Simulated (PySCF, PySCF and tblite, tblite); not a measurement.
**C₅H₁₂P₂Si: a path driven as a shift of bonds, and NMR exchange**

How fast is a shift of bonds in C₅H₁₂P₂Si (`C=CC[Si](P)(P)C=C`), and when do the exchanging lines merge?

Programs: PySCF 2.14.0 with density-fitted response routines of our own, and tblite 0.8.0. All values are computed, except where a source is named. Atoms count from 0 throughout.

## 1. The starting structure

20 atoms, charge 0, multiplicity 1; geometry from: force field or distance geometry start.

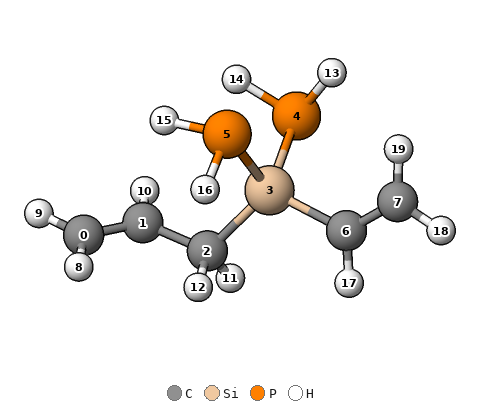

The starting geometry (carbon grey, silicon light orange, phosphorus orange, hydrogen white), atoms numbered.

## 2. GFN2-xTB relaxation, start minimum

What the job is given:

```
{"job": {"xc": "GFN2-xTB", "basis": "xTB", "kind": "relax"}, "charge": 0, "multiplicity": 1}
C      2.674000     1.737400    -0.906100
C      2.216100     0.570400    -0.448700
C      1.071300    -0.196800    -1.028900
Si    -0.439900    -0.405000     0.061900
P      0.112000    -1.495400     1.940800
P     -1.247300     1.574400     0.665200
C     -1.779500    -1.355900    -0.759000
C     -3.010600    -1.575500    -0.284400
H      2.204600     2.234000    -1.749600
H      3.514200     2.231300    -0.442100
H      2.740600     0.106000     0.399100
H      1.424700    -1.188300    -1.322400
H      0.730300     0.292300    -1.951100
H     -1.099100    -1.281500     2.619500
H      0.793800    -0.417700     2.561600
H     -0.005100     2.178800     0.996300
H     -1.319600     2.133800    -0.626700
H     -1.500200    -1.776200    -1.719700
H     -3.730500    -2.158400    -0.861000
H     -3.354800    -1.196800     0.675900
```

Run with:

```
> OMP_NUM_THREADS=1 python ens_run.py task.json out
```

This one command runs the whole study; its stages follow in the order run.

The log of the run:

```text
step      E/eV     max force
  0    -639.10044    1.537
  1    -639.19845    0.848
  2    -639.25608    0.595
  3    -639.28199    0.478
  4    -639.30631    0.267
  5    -639.31271    0.122
  6    -639.31487    0.089
  7    -639.31678    0.098
  8    -639.31872    0.128
  9    -639.32075    0.111
 10    -639.32249    0.084
 11    -639.32385    0.084
 12    -639.32541    0.105
 13    -639.32717    0.097
 14    -639.32882    0.096
 15    -639.33019    0.091
 16    -639.33132    0.071
 17    -639.33230    0.083
 18    -639.33321    0.081
 19    -639.33404    0.076
 20    -639.33481    0.067
 21    -639.33552    0.054
 22    -639.33618    0.057
 23    -639.33680    0.057
 24    -639.33738    0.053
 25    -639.33785    0.045
 26    -639.33822    0.043
 27    -639.33853    0.044
 28    -639.33886    0.044
 29    -639.33923    0.043
 30    -639.33968    0.054
 31    -639.34025    0.083
 32    -639.34095    0.107
 33    -639.34165    0.091
 34    -639.34219    0.056
 35    -639.34260    0.049
 36    -639.34302    0.055
 37    -639.34349    0.077
 38    -639.34393    0.064
 39    -639.34428    0.047
 40    -639.34458    0.041
 41    -639.34492    0.055
 42    -639.34528    0.068
 43    -639.34559    0.057
 44    -639.34584    0.036
 45    -639.34609    0.040
 46    -639.34642    0.046
 47    -639.34678    0.056
 48    -639.34710    0.047
 49    -639.34737    0.037
 50    -639.34764    0.048
 51    -639.34795    0.048
 52    -639.34831    0.050
 53    -639.34865    0.042
 54    -639.34896    0.036
 55    -639.34927    0.040
 56    -639.34964    0.058
 57    -639.35011    0.077
 58    -639.35065    0.074
 59    -639.35117    0.047
 60    -639.35159    0.040
 61    -639.35191    0.058
 62    -639.35223    0.058
 63    -639.35257    0.067
 64    -639.35283    0.053
 65    -639.35317    0.045
 66    -639.35351    0.042
 67    -639.35375    0.042
 68    -639.35402    0.041
 69    -639.35422    0.041
 70    -639.35442    0.039
 71    -639.35465    0.040
 72    -639.35490    0.029
 73    -639.35505    0.029
 74    -639.35517    0.035
 75    -639.35531    0.041
 76    -639.35562    0.065
 77    -639.35612    0.081
 78    -639.35668    0.072
 79    -639.35720    0.052
 80    -639.35764    0.051
 81    -639.35806    0.082
 82    -639.35840    0.112
 83    -639.35914    0.067
 84    -639.35967    0.027
 85    -639.35995    0.027
 86    -639.36015    0.034
 87    -639.36049    0.042
 88    -639.36089    0.038
 89    -639.36125    0.038
 90    -639.36147    0.038
 91    -639.36171    0.032
 92    -639.36192    0.037
 93    -639.36205    0.027
 94    -639.36216    0.023
 95    -639.36229    0.025
 96    -639.36247    0.043
 97    -639.36270    0.066
 98    -639.36294    0.067
 99    -639.36323    0.050
100    -639.36361    0.049
101    -639.36429    0.089
102    -639.36506    0.099
103    -639.36598    0.085
104    -639.36640    0.133
105    -639.36765    0.122
106    -639.36865    0.099
107    -639.37097    0.162
108    -639.37196    0.109
109    -639.37308    0.073
110    -639.37413    0.180
111    -639.37531    0.070
112    -639.37616    0.065
113    -639.37729    0.068
114    -639.37784    0.063
115    -639.37854    0.050
116    -639.37903    0.046
117    -639.37932    0.051
118    -639.37949    0.031
119    -639.37964    0.021
120    -639.37979    0.021
121    -639.37985    0.017
122    -639.37992    0.017
123    -639.37997    0.019
124    -639.38003    0.020
125    -639.38009    0.018
126    -639.38015    0.022
127    -639.38021    0.020
128    -639.38027    0.017
129    -639.38034    0.018
130    -639.38042    0.019
131    -639.38050    0.017
132    -639.38057    0.018
133    -639.38064    0.020
134    -639.38073    0.022
135    -639.38087    0.028
136    -639.38103    0.028
137    -639.38118    0.021
138    -639.38129    0.022
139    -639.38139    0.024
140    -639.38148    0.026
141    -639.38157    0.025
142    -639.38167    0.021
143    -639.38175    0.022
144    -639.38186    0.028
145    -639.38197    0.025
146    -639.38203    0.018
147    -639.38206    0.014
148    -639.38210    0.015
149    -639.38213    0.020
150    -639.38217    0.018
151    -639.38221    0.013
152    -639.38225    0.014
153    -639.38229    0.012
154    -639.38232    0.012
155    -639.38234    0.012
156    -639.38237    0.013
157    -639.38240    0.015
158    -639.38244    0.017
159    -639.38249    0.018
160    -639.38252    0.014
161    -639.38256    0.015
162    -639.38259    0.016
163    -639.38263    0.017
164    -639.38266    0.013
165    -639.38269    0.016
166    -639.38273    0.018
167    -639.38277    0.022
168    -639.38282    0.017
169    -639.38285    0.011
170    -639.38287    0.011
171    -639.38290    0.014
172    -639.38292    0.015
173    -639.38295    0.012
174    -639.38298    0.010
175    -639.38300    0.013
176    -639.38303    0.018
177    -639.38307    0.015
178    -639.38309    0.011
179    -639.38312    0.012
180    -639.38314    0.016
181    -639.38318    0.022
182    -639.38322    0.019
183    -639.38326    0.015
184    -639.38330    0.014
185    -639.38334    0.015
186    -639.38339    0.017
187    -639.38343    0.015
188    -639.38347    0.015
189    -639.38350    0.020
190    -639.38354    0.022
191    -639.38358    0.018
192    -639.38361    0.011
193    -639.38363    0.011
194    -639.38365    0.012
195    -639.38367    0.013
196    -639.38368    0.009
197    -639.38369    0.006
198    -639.38370    0.004
199    -639.38370    0.005
200    -639.38371    0.006
201    -639.38371    0.005
202    -639.38372    0.004
203    -639.38372    0.003
204    -639.38372    0.003
205    -639.38372    0.005
206    -639.38373    0.006
207    -639.38373    0.004
208    -639.38373    0.003
209    -639.38373    0.003
210    -639.38373    0.005
211    -639.38374    0.005
212    -639.38374    0.005
213    -639.38374    0.005
214    -639.38375    0.005
215    -639.38375    0.006
216    -639.38375    0.005
217    -639.38375    0.002
```

Wall time 1.8 s (1 thread of Arm Neoverse V2, shared host).

Gain 0.283 eV; displacement 0.48 Å root mean square.

## 3. Relaxed scan, to the middle

What the job is given:

```
{"job": {"xc": "GFN2-xTB", "basis": "xTB", "coordinate": [["d", [3, 2], 1], ["d", [3, 0], -1]], "kind": "drive"}, "charge": 0, "multiplicity": 1}
C      2.471555     1.760065    -0.739907
C      2.167919     0.495389    -0.505139
C      1.036986    -0.233613    -1.132920
Si    -0.380602    -0.446309     0.166368
P      0.598972    -1.502408     1.921564
P     -1.323299     1.541419     0.730576
C     -1.741962    -1.557419    -0.536794
C     -3.013185    -1.198018    -0.587137
H      1.925766     2.347144    -1.461519
H      3.284327     2.257395    -0.238879
H      2.729462    -0.075001     0.226190
H      1.364037    -1.222076    -1.454911
H      0.666835     0.307209    -2.003351
H     -0.581046    -1.669419     2.623530
H      0.900160    -0.332420     2.598868
H     -0.104179     2.175196     0.894260
H     -1.431798     1.971059    -0.581495
H     -1.453405    -2.539375    -0.888613
H     -3.789101    -1.841258    -0.972860
H     -3.332588    -0.226883    -0.237127
```

The log of the run:

```text
point  coordinate     E/eV
  0     -1.628     -639.37303
  1     -1.475     -639.34014
  2     -1.322     -639.28096
  3     -1.169     -639.19403
  4     -1.009     -639.16031
  5     -0.864     -639.04162
  6     -0.722     -638.86252
  7     -0.579     -638.62493
  8     -0.432     -638.33185
  9     -0.280     -637.98775
 10     -0.014     -637.64069
```

It took 4.2 s on 1 thread of Arm Neoverse V2, shared host.

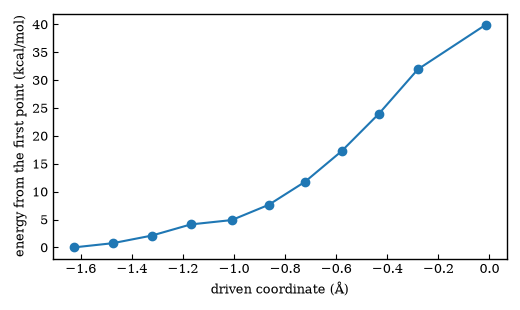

Energy along the scan.

## 4. Relaxed scan, from the middle, back

What the job is given:

```
{"job": {"xc": "GFN2-xTB", "basis": "xTB", "coordinate": [["d", [3, 2], 1], ["d", [3, 0], -1]], "kind": "drive"}, "charge": 0, "multiplicity": 1}
C      1.812406     1.238242    -0.028068
C      1.900443     0.084230    -0.816121
C      0.943051    -0.212666    -1.790160
Si    -0.000973    -0.055495     0.221757
P      0.857096    -1.141585     2.045170
P     -1.419027     1.742490     0.291516
C     -1.298040    -1.420966    -0.238088
C     -2.555576    -1.167808    -0.556938
H      1.464665     2.146319    -0.501047
H      2.579551     1.406425     0.712278
H      2.544824    -0.714752    -0.468267
H      1.004545    -1.151566    -2.310213
H      0.504145     0.585348    -2.366628
H     -0.396323    -1.505980     2.497677
H      0.907464    -0.042187     2.883009
H     -0.529664     2.670988     0.799747
H     -1.184488     2.145878    -1.012845
H     -0.983257    -2.456389    -0.150190
H     -3.289974    -1.934919    -0.746751
H     -2.915081    -0.151231    -0.636585
```

The log of the run:

```text
point  coordinate     E/eV
  0     -0.284     -637.99478
  1     -0.430     -638.32567
  2     -0.569     -638.60371
  3     -0.707     -638.83809
  4     -0.842     -639.01613
  5     -0.979     -639.14491
  6     -1.117     -639.22604
  7     -1.257     -639.26803
```

Wall time 2.4 s (1 thread of Arm Neoverse V2, shared host).

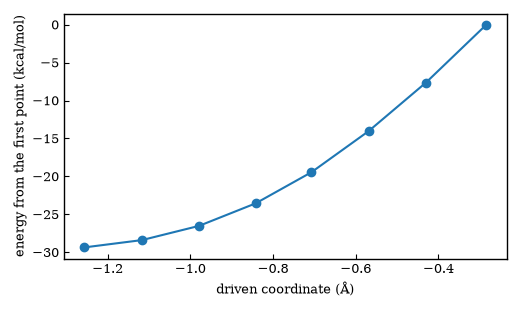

Energy along the scan.

## 5. Relaxed scan, from the middle, on

job is that of step 4.

The log of the run:

```text
point  coordinate     E/eV
  0      0.206     -637.78987
  1      0.404     -638.19123
  2      0.552     -638.59103
  3      0.694     -638.84249
  4      0.833     -639.02648
  5      0.971     -639.15788
  6      1.113     -639.24784
  7      1.255     -639.28523
```

It took 3.2 s on 1 thread of Arm Neoverse V2, shared host.

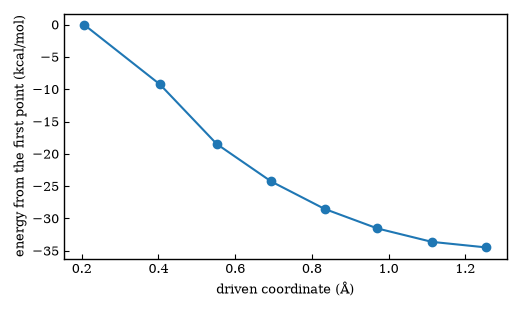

Energy along the scan.

## 6. Nudged elastic band, leg 1

What the job is given:

```
{"job": {"xc": "GFN2-xTB", "basis": "xTB", "kind": "neb"}, "charge": 0, "multiplicity": 1}
C      2.510592     1.735013    -0.659871
C      2.184381     0.477174    -0.418836
C      1.075480    -0.251596    -1.084956
Si    -0.398559    -0.436437     0.153983
P      0.491701    -1.488944     1.958566
P     -1.338215     1.568135     0.659815
C     -1.743854    -1.534875    -0.598498
C     -3.010577    -1.167063    -0.687632
H      2.003091     2.315452    -1.414031
H      3.305600     2.232552    -0.131354
H      2.707376    -0.086242     0.345704
H      1.408468    -1.246494    -1.379764
H      0.747743     0.280275    -1.977605
H     -0.722619    -1.656919     2.599130
H      0.756018    -0.317777     2.649307
H     -0.119334     2.186318     0.875462
H     -1.378993     1.988409    -0.659160
H     -1.450572    -2.516897    -0.946107
H     -3.777824    -1.803229    -1.101515
H     -3.335124    -0.195717    -0.342957
```

The log of the run:

```text
image   E - E0 / eV
  0       0.0000
  1       0.4235
  2       0.2730
  3       0.1262
  4       0.1127
  5       0.0238
  6      -0.0008
```

Wall time 7.9 s (1 thread of Arm Neoverse V2, shared host); peak memory 0.2 GiB.

The run did not converge, so its numbers are no properties of the molecule.

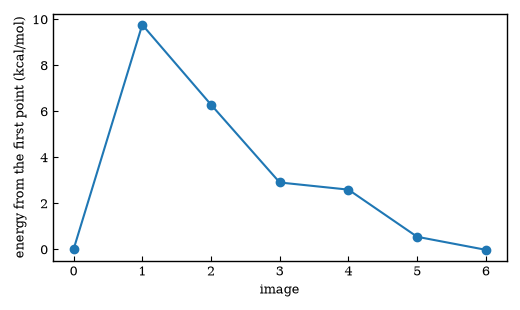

Energy along the band.

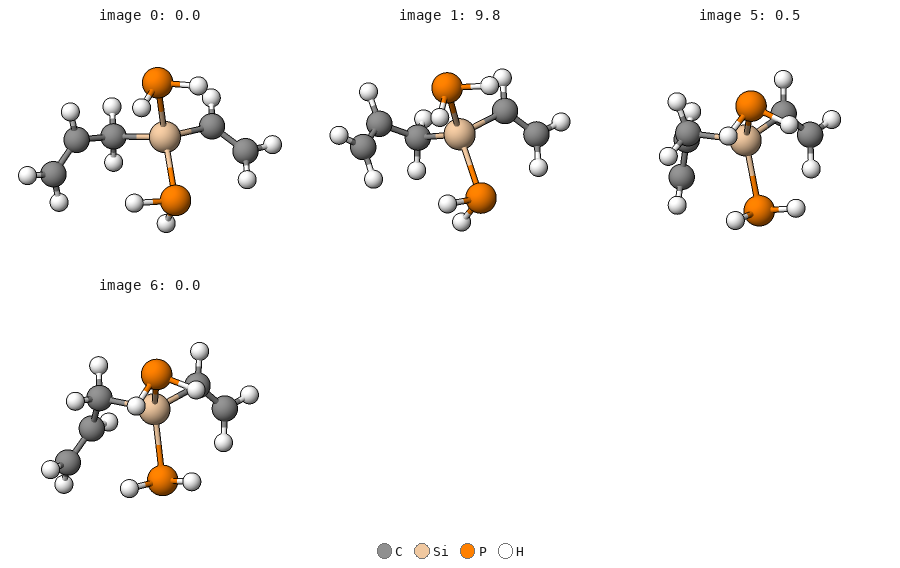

Images along the band, with energies in kcal/mol.

## 7. Saddle search, leg 1

What the job is given:

```
{"job": {"xc": "GFN2-xTB", "basis": "xTB", "kind": "saddle"}, "charge": 0, "multiplicity": 1}
C      1.815117     1.235023     0.080470
C      1.903154     0.081011    -0.707583
C      0.945762    -0.215885    -1.681623
Si     0.001737    -0.058714     0.330294
P      0.859807    -1.144804     2.153707
P     -1.416317     1.739271     0.400054
C     -1.295330    -1.424185    -0.129551
C     -2.552865    -1.171027    -0.448401
H      1.467375     2.143100    -0.392509
H      2.582262     1.403206     0.820816
H      2.547535    -0.717971    -0.359730
H      1.007256    -1.154784    -2.201675
H      0.506856     0.582130    -2.258091
H     -0.393612    -1.509199     2.606215
H      0.910175    -0.045406     2.991546
H     -0.526953     2.667769     0.908284
H     -1.181778     2.142659    -0.904307
H     -0.980546    -2.459607    -0.041653
H     -3.287263    -1.938138    -0.638214
H     -2.912371    -0.154450    -0.528047
```

The log of the run:

```text
step      E/eV     max force
  0    -637.64069   0.2746
  1    -637.65574   0.1247
  2    -637.66461   0.0578
  3    -637.66849   0.2316
  4    -637.66662   0.0406
  5    -637.66982   0.0538
  6    -637.67199   0.0139
  7    -637.67392   0.0774
  8    -637.67303   0.0135
  9    -637.67390   0.0437
 10    -637.67334   0.0093
 11    -637.67397   0.0098
 12    -637.67447   0.0173
 13    -637.67491   0.0217
 14    -637.67536   0.0203
 15    -637.67601   0.0244
 16    -637.67655   0.0241
 17    -637.67731   0.0369
 18    -637.67799   0.0769
 19    -637.67763   0.0210
 20    -637.67810   0.0161
 21    -637.67868   0.0230
 22    -637.67925   0.0432
 23    -637.67994   0.0455
 24    -637.68063   0.0637
 25    -637.68160   0.0512
 26    -637.68273   0.0615
 27    -637.68393   0.0981
 28    -637.68544   0.1030
 29    -637.68744   0.1358
 30    -637.69005   0.1042
 31    -637.69326   0.1175
 32    -637.69656   0.1764
 33    -637.70053   0.2078
 34    -637.70586   0.1826
 35    -637.70972   0.3706
 36    -637.70941   0.1168
 37    -637.71311   0.1293
 38    -637.71739   0.1353
 39    -637.72130   0.1494
 40    -637.72555   0.1341
 41    -637.73151   0.1487
 42    -637.73689   0.2192
 43    -637.74325   0.2320
 44    -637.74958   0.2007
 45    -637.75537   0.2694
 46    -637.76334   0.2189
 47    -637.76920   0.2338
 48    -637.77516   0.1144
 49    -637.77467   0.4308
 50    -637.77780   0.0784
 51    -637.78092   0.0304
 52    -637.78327   0.1353
 53    -637.78229   0.0255
 54    -637.78377   0.0511
 55    -637.78296   0.0159
 56    -637.78373   0.0146
 57    -637.78470   0.0274
 58    -637.78555   0.0372
 59    -637.78627   0.0378
 60    -637.78707   0.0169
 61    -637.78795   0.0172
 62    -637.78858   0.0354
 63    -637.78915   0.0328
 64    -637.78946   0.0700
 65    -637.78942   0.0071
 66    -637.78967   0.0095
 67    -637.78983   0.0199
 68    -637.78993   0.0185
 69    -637.78995   0.0055
 70    -637.78996   0.0033
lowest wavenumbers (cm-1): -381.8 53.1 58.6 91.8 109.7 115.3
```

Wall time 25 s (1 thread of Arm Neoverse V2, shared host); peak memory 0.2 GiB.

Point group C1; 1 imaginary mode, 382i cm⁻¹, carried by C0, C2, Si3, C1. It was not shown to link both ends.

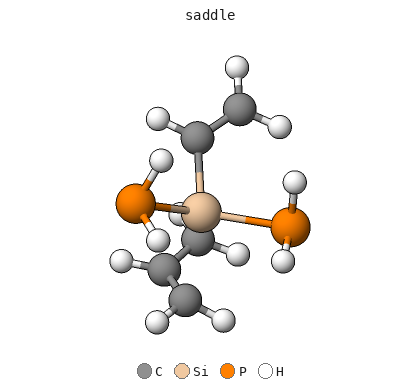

The saddle point.

## 8. Saddle search, leg 1

What the job is given:

```
{"job": {"xc": "GFN2-xTB", "basis": "xTB", "kind": "saddle"}, "charge": 0, "multiplicity": 1}
C      2.431315     1.196173    -0.102428
C      2.147810     0.088195    -0.765964
C      0.814070    -0.105750    -1.371120
Si    -0.303391    -0.179655     0.271893
P      0.669942    -0.877433     2.233825
P     -1.578214     1.677540     0.654596
C     -1.453529    -1.570410    -0.232443
C     -2.665595    -1.342877    -0.699904
H      1.785412     2.059809    -0.166330
H      3.316345     1.288284     0.492395
H      2.804215    -0.771402    -0.732401
H      0.792475    -0.960390    -2.051495
H      0.474968     0.754731    -1.945204
H     -0.544566    -1.258910     2.794717
H      0.627606     0.332633     2.916147
H     -0.601115     2.433016     1.285230
H     -1.319125     2.268877    -0.568644
H     -1.033749    -2.567123    -0.227033
H     -3.297308    -2.125811    -1.080932
H     -3.067566    -0.339496    -0.704906
```

The log of the run:

```text
step      E/eV     max force
  0    -638.96018   0.4677
  1    -639.08431   0.2841
  2    -639.19026   0.1691
  3    -639.24281   0.1852
  4    -639.27957   0.1952
  5    -639.30532   0.1388
  6    -639.31852   0.1265
  7    -639.32064   0.1606
  8    -639.32196   0.2482
  9    -639.32616   0.3233
 10    -639.33259   0.2687
 11    -639.34172   0.1287
 12    -639.34255   0.2849
 13    -639.34361   0.0729
 14    -639.34576   0.0631
 15    -639.34778   0.1031
 16    -639.35039   0.0748
 17    -639.35104   0.1332
 18    -639.35152   0.0387
 19    -639.35229   0.0512
 20    -639.35272   0.0509
 21    -639.35312   0.0260
 22    -639.35329   0.0564
 23    -639.35330   0.0114
 24    -639.35334   0.0184
 25    -639.35331   0.0242
 26    -639.35352   0.0307
 27    -639.35375   0.0204
 28    -639.35184   0.0130
 29    -639.34998   0.0874
 30    -639.35258   0.0307
 31    -639.35216   0.0124
 32    -639.35253   0.0131
 33    -639.35289   0.0162
 34    -639.35324   0.0170
 35    -639.35357   0.0170
 36    -639.35388   0.0139
 37    -639.35433   0.0188
 38    -639.35485   0.0188
 39    -639.35526   0.0169
 40    -639.35565   0.0483
 41    -639.35548   0.0148
 42    -639.35576   0.0194
 43    -639.35605   0.0230
 44    -639.35633   0.0240
 45    -639.35657   0.0247
 46    -639.35680   0.0197
 47    -639.35706   0.0264
 48    -639.35736   0.0177
 49    -639.35740   0.0330
 50    -639.35732   0.0586
 51    -639.35739   0.0213
 52    -639.35706   0.0630
 53    -639.35737   0.0117
 54    -639.35723   0.0210
 55    -639.35702   0.0248
 56    -639.35675   0.0156
 57    -639.35618   0.0398
 58    -639.35657   0.0063
 59    -639.35626   0.0134
 60    -639.35586   0.0102
 61    -639.35529   0.0062
 62    -639.35456   0.0194
 63    -639.35398   0.0187
 64    -639.35329   0.0483
 65    -639.35373   0.0168
 66    -639.35350   0.0134
 67    -639.35320   0.0216
 68    -639.35306   0.0348
 69    -639.35310   0.0145
 70    -639.35314   0.0014
lowest wavenumbers (cm-1): -28.2 46.2 57.4 91.4 103.4 116.7
```

It took 24 s on 1 thread of Arm Neoverse V2, shared host; peak memory 0.2 GiB.

Point group C1; 1 imaginary mode, 28i cm⁻¹, carried by C0, P5, P4, C2. It was not shown to link both ends.

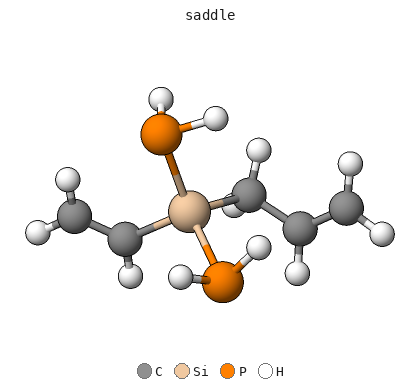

The saddle point.

(Continued in part 2 of 2.)
